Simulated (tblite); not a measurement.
**Saddle-point search, with input and output: C₃H₉S (charge +1)**

The run: saddle-point search of C₃H₉S, charge +1, SMILES C[S+](C)C. Method and program: GFN2-xTB saddle search (eigenvector following) and harmonic vibrations, gas phase (tblite 0.8.0).

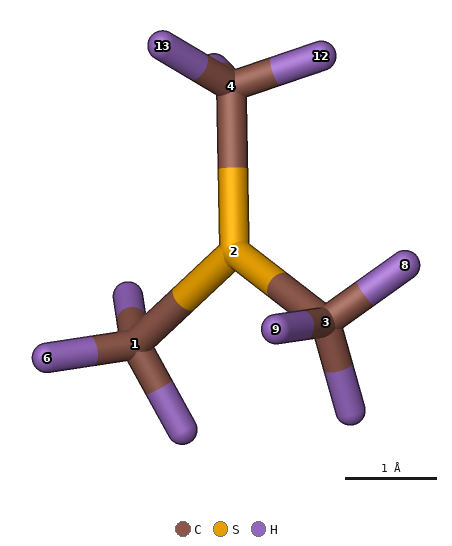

Fig. 1: The structure as given in the input (stick view, seen at a tilt; atoms are numbered from 1 in the order of the input). Bond lengths as drawn: C–H 1.09 Å and C–S 1.83 Å.

**The input**
```
{"job": {"xc": "GFN2-xTB", "basis": "xTB", "kind": "saddle"}, "charge": 1, "multiplicity": 1}
C     -0.607226     1.519911    -0.824399
S      0.005766    -0.016149    -0.035091
C     -1.168074    -1.351152     0.408714
C      1.765544    -0.149107     0.458045
H      0.221874     1.895722    -1.415306
H     -0.933865     2.253969    -0.091599
H     -1.425938     1.215186    -1.468246
H     -0.598584    -2.273370     0.353397
H     -1.592858    -1.208457     1.399456
H     -1.937634    -1.332896    -0.356237
H      2.322533     0.409120    -0.287565
H      2.007533    -1.205645     0.401629
H      1.940930     0.242869     1.457202
```

The first line tells a small driver script what to run in tblite; the rest is the geometry in Å.

Launched with:
```bash
OMP_NUM_THREADS=1 python <driver script> task.json out
```

**The program's output**
```
step      E/eV     max force
  0    -374.01033   1.6510
  1    -373.94390   0.4815
  2    -373.94010   0.0307
  3    -373.94017   0.0115
  4    -373.94032   0.0433
  5    -373.94036   0.0096
  6    -373.94064   0.0414
  7    -373.94049   0.0139
  8    -373.94061   0.0037
  9    -373.76012   1.5646
 10    -373.93542   0.4077
 11    -373.94149   0.0890
 12    -373.94180   0.0079
 13    -373.94227   0.1210
 14    -373.94219   0.0410
 15    -373.94194   0.0062
 16    -373.94216   0.0114
 17    -373.94237   0.0235
 18    -373.94262   0.0245
 19    -373.94293   0.0211
 20    -373.94343   0.0205
 21    -373.94405   0.0539
 22    -373.94378   0.0095
 23    -373.94412   0.0211
 24    -373.94440   0.0296
 25    -373.94483   0.0147
 26    -373.94517   0.0301
 27    -373.94553   0.0508
 28    -373.94575   0.0604
 29    -373.94599   0.0691
 30    -373.94656   0.0220
 31    -373.94674   0.0751
 32    -373.94675   0.0119
 33    -373.94696   0.0204
 34    -373.94707   0.0423
 35    -373.94705   0.0094
 36    -373.94715   0.0082
 37    -373.94728   0.0151
 38    -373.94736   0.0163
 39    -373.94740   0.0243
 40    -373.94748   0.0137
 41    -373.94751   0.0168
 42    -373.94754   0.0071
 43    -373.94742   0.0566
 44    -373.94754   0.0134
 45    -373.94756   0.0024
lowest wavenumbers (cm-1): -586.5 43.8 46.9 62.3 181.5 181.6
```

**Trajectory as extended XYZ (Å, eV, eV/Å), 8 of the 12 frames kept, from step=0 to step=45**
```
13
Properties=species:S:1:pos:R:3:forces:R:3 step=0 energy=-374.01033
C    -0.6072    1.5199   -0.8244   -0.1010   0.2310   0.4970
S     0.0058   -0.0161   -0.0351    0.3100  -0.6890  -1.4680
C    -1.1681   -1.3512    0.4087   -0.1000   0.2340   0.4930
C     1.7655   -0.1491    0.4580   -0.1070   0.2310   0.4940
H     0.2219    1.8957   -1.4153    0.0110  -0.0110   0.0010
H    -0.9339    2.2540   -0.0916    0.0040  -0.0090   0.0120
H    -1.4259    1.2152   -1.4682    0.0010  -0.0230   0.0030
H    -0.5986   -2.2734    0.3534    0.0160   0.0070  -0.0060
H    -1.5929   -1.2085    1.3995    0.0040   0.0110   0.0030
H    -1.9376   -1.3329   -0.3562    0.0060   0.0150  -0.0120
H     2.3225    0.4091   -0.2876   -0.0120   0.0040  -0.0100
H     2.0075   -1.2056    0.4016   -0.0170  -0.0040  -0.0070
H     1.9409    0.2429    1.4572   -0.0140   0.0030  -0.0020
13
Properties=species:S:1:pos:R:3:forces:R:3 step=8 energy=-373.94061
C    -0.6113    1.5182   -0.8248    0.0000   0.0010  -0.0010
S    -0.0062    0.0145    0.0312    0.0000   0.0000   0.0000
C    -1.1672   -1.3536    0.4057    0.0010   0.0020   0.0000
C     1.7717   -0.1514    0.4466    0.0000   0.0000   0.0000
H     0.2468    1.9489   -1.3317   -0.0010   0.0000   0.0020
H    -1.0257    2.2073   -0.0945   -0.0010  -0.0010  -0.0010
H    -1.3591    1.2007   -1.5452    0.0020   0.0010   0.0000
H    -0.6169   -2.2818    0.2864    0.0010  -0.0030  -0.0020
H    -1.5450   -1.2405    1.4177    0.0000   0.0000   0.0030
H    -1.9673   -1.2892   -0.3253   -0.0030   0.0010  -0.0010
H     2.3339    0.3227   -0.3521    0.0000  -0.0010   0.0000
H     1.9822   -1.2160    0.4798    0.0000   0.0000   0.0010
H     1.9641    0.3202    1.4060    0.0000   0.0010  -0.0010
13
Properties=species:S:1:pos:R:3:forces:R:3 step=12 energy=-373.94180
C    -0.6103    1.5191   -0.8228    0.0000   0.0020  -0.0020
S    -0.0041    0.0113    0.0248    0.0000   0.0000   0.0000
C    -1.1695   -1.3533    0.3986   -0.0010   0.0020   0.0050
C     1.7743   -0.1582    0.4383    0.0030  -0.0010  -0.0010
H     0.1691    1.8401   -1.5071   -0.0040  -0.0020   0.0010
H    -0.8345    2.2836   -0.0844    0.0020  -0.0010  -0.0020
H    -1.5006    1.2255   -1.3709    0.0020   0.0010   0.0040
H    -0.5542   -2.2219    0.6126   -0.0020   0.0020   0.0020
H    -1.7755   -1.0813    1.2584    0.0030  -0.0020  -0.0070
H    -1.7772   -1.5234   -0.4850    0.0010  -0.0020   0.0000
H     2.3061    0.5206   -0.2217   -0.0030  -0.0020   0.0040
H     2.0585   -1.1865    0.2358   -0.0010   0.0050  -0.0010
H     1.9287    0.1037    1.4812   -0.0010  -0.0030  -0.0030
13
Properties=species:S:1:pos:R:3:forces:R:3 step=20 energy=-373.94343
C    -0.6067    1.5164   -0.8324   -0.0040   0.0070  -0.0080
S    -0.0034    0.0100    0.0202    0.0000   0.0010   0.0010
C    -1.1713   -1.3493    0.4045   -0.0020  -0.0040   0.0000
C     1.7735   -0.1622    0.4388    0.0130   0.0000  -0.0010
H     0.1415    1.7981   -1.5677   -0.0130  -0.0050   0.0090
H    -0.7694    2.3040   -0.1018    0.0040  -0.0090  -0.0110
H    -1.5346    1.2345   -1.3219    0.0130   0.0060   0.0090
H    -0.5548   -2.1988    0.6831   -0.0040   0.0050   0.0010
H    -1.8129   -1.0465    1.2271    0.0010  -0.0010  -0.0050
H    -1.7416   -1.5679   -0.4935    0.0040  -0.0010   0.0040
H     2.2897    0.6034   -0.1335   -0.0090  -0.0130   0.0130
H     2.0943   -1.1527    0.1286   -0.0030   0.0180   0.0040
H     1.9066   -0.0097    1.5064   -0.0010  -0.0050  -0.0170
13
Properties=species:S:1:pos:R:3:forces:R:3 step=24 energy=-373.94440
C    -0.6048    1.5149   -0.8371   -0.0020   0.0030  -0.0040
S    -0.0028    0.0086    0.0170    0.0010   0.0000   0.0010
C    -1.1723   -1.3475    0.4075    0.0000  -0.0010   0.0000
C     1.7735   -0.1643    0.4378    0.0180   0.0010  -0.0010
H     0.1243    1.7759   -1.5983   -0.0070  -0.0030   0.0040
H    -0.7337    2.3133   -0.1116    0.0030  -0.0040  -0.0060
H    -1.5515    1.2417   -1.2940    0.0060   0.0030   0.0050
H    -0.5570   -2.1839    0.7249   -0.0010   0.0020   0.0010
H    -1.8351   -1.0266    1.2059   -0.0010   0.0000  -0.0020
H    -1.7194   -1.5953   -0.4972    0.0020  -0.0010   0.0010
H     2.2798    0.6437   -0.0831   -0.0120  -0.0210   0.0170
H     2.1143   -1.1292    0.0723   -0.0050   0.0240   0.0080
H     1.8956   -0.0720    1.5138   -0.0010  -0.0050  -0.0240
13
Properties=species:S:1:pos:R:3:forces:R:3 step=32 energy=-373.94675
C    -0.6009    1.5148   -0.8401   -0.0030   0.0030  -0.0030
S    -0.0008    0.0031    0.0060    0.0000   0.0000   0.0000
C    -1.1733   -1.3485    0.4042   -0.0020  -0.0040   0.0010
C     1.7738   -0.1675    0.4345    0.0070   0.0010   0.0000
H     0.0501    1.7085   -1.6875   -0.0060  -0.0020   0.0050
H    -0.6051    2.3411   -0.1349    0.0020  -0.0050  -0.0060
H    -1.6072    1.2825   -1.1762    0.0070   0.0030   0.0040
H    -0.5709   -2.1325    0.8535   -0.0050   0.0050  -0.0020
H    -1.9114   -0.9760    1.1087    0.0040  -0.0020  -0.0050
H    -1.6309   -1.6943   -0.5182    0.0030   0.0010   0.0060
H     2.2559    0.7196    0.0343   -0.0050  -0.0090   0.0060
H     2.1595   -1.0643   -0.0418   -0.0020   0.0090   0.0040
H     1.8722   -0.2072    1.5157    0.0000  -0.0010  -0.0100
13
Properties=species:S:1:pos:R:3:forces:R:3 step=36 energy=-373.94715
C    -0.5999    1.5148   -0.8407   -0.0030   0.0030  -0.0030
S    -0.0002    0.0015    0.0029    0.0000   0.0000   0.0000
C    -1.1729   -1.3504    0.4005   -0.0020  -0.0030   0.0010
C     1.7734   -0.1668    0.4360    0.0020   0.0000   0.0000
H     0.0208    1.6858   -1.7153   -0.0050  -0.0010   0.0050
H    -0.5604    2.3487   -0.1457    0.0010  -0.0050  -0.0050
H    -1.6234    1.2993   -1.1334    0.0070   0.0030   0.0030
H    -0.5758   -2.1204    0.8799   -0.0040   0.0040  -0.0020
H    -1.9286   -0.9681    1.0805    0.0030  -0.0020  -0.0040
H    -1.6076   -1.7184   -0.5244    0.0020   0.0010   0.0050
H     2.2500    0.7346    0.0626   -0.0010  -0.0020   0.0020
H     2.1698   -1.0474   -0.0610    0.0000   0.0030   0.0010
H     1.8656   -0.2338    1.5161    0.0000   0.0000  -0.0020
13
Properties=species:S:1:pos:R:3:forces:R:3 step=45 energy=-373.94756
C    -0.5967    1.5109   -0.8497    0.0000   0.0000   0.0000
S     0.0008   -0.0015   -0.0031    0.0000   0.0000   0.0000
C    -1.1699   -1.3581    0.3848   -0.0010  -0.0010   0.0000
C     1.7690   -0.1575    0.4554    0.0000   0.0000   0.0000
H    -0.0743    1.6100   -1.7967    0.0000   0.0000   0.0010
H    -0.4264    2.3647   -0.2006    0.0000  -0.0010  -0.0010
H    -1.6591    1.3529   -1.0095    0.0010   0.0000   0.0000
H    -0.5740   -2.1247    0.8711   -0.0010   0.0020  -0.0010
H    -1.9340   -0.9784    1.0567    0.0010  -0.0010  -0.0010
H    -1.5934   -1.7293   -0.5438    0.0010   0.0010   0.0020
H     2.2365    0.7649    0.1244    0.0000   0.0000   0.0000
H     2.1905   -1.0125   -0.0649    0.0000   0.0000   0.0000
H     1.8418   -0.2620    1.5339    0.0000   0.0000   0.0000
```

**Summary**

```csv
quantity,value
outcome,converged
total energy,−373.9476 eV
point group,C3h
hardware,"1 CPU thread, shared host"
wall time,4 s
peak memory,0.19 GiB
```

Hardware: one thread of Arm Neoverse V1. The machine was shared with other jobs.
